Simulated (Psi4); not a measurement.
SiH₂, SMILES [SiH2], geometry in Å:

```xyz
3

Si    -0.4912     0.4686    -0.2136
H      0.8403     0.5786     0.5225
H     -0.3491    -1.0472    -0.3089
```

Unscaled harmonic wavenumbers and double-harmonic intensities, PBE0/def2-TZVP (dispersion D4) in Psi4 1.11, at a geometry relaxed at this level, isolated molecule. Lorentzian lines of 16 cm⁻¹ full width. Close modes add up in the curve.

Q: Predict the infrared spectrum.

A: The most intense lines lie at 2051.1 cm⁻¹ (253.8 km/mol), 2047.8 cm⁻¹ (205.8 km/mol) and 1010.8 cm⁻¹ (71.3 km/mol). It has no imaginary mode, so it is a minimum.

| cm⁻¹ | km/mol |
| --- | --- |
| 1010.8 | 71.3 |
| 2047.8 | 205.8 |
| 2051.1 | 253.8 |

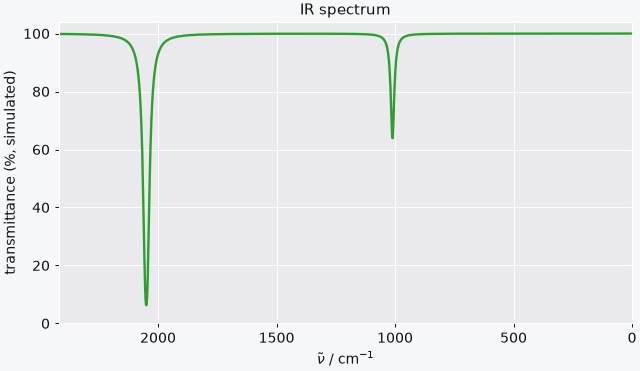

Caveats: closed-shell singlet; other spin states weren't compared here.

The Psi4 run behind this (3 atoms in its input) needed 27 s of wall time on one thread of Intel Xeon Platinum 8259CL (Skylake/Cascade Lake). Command: `psi4 -n 1 input.dat output.dat`. The host was shared with other jobs.
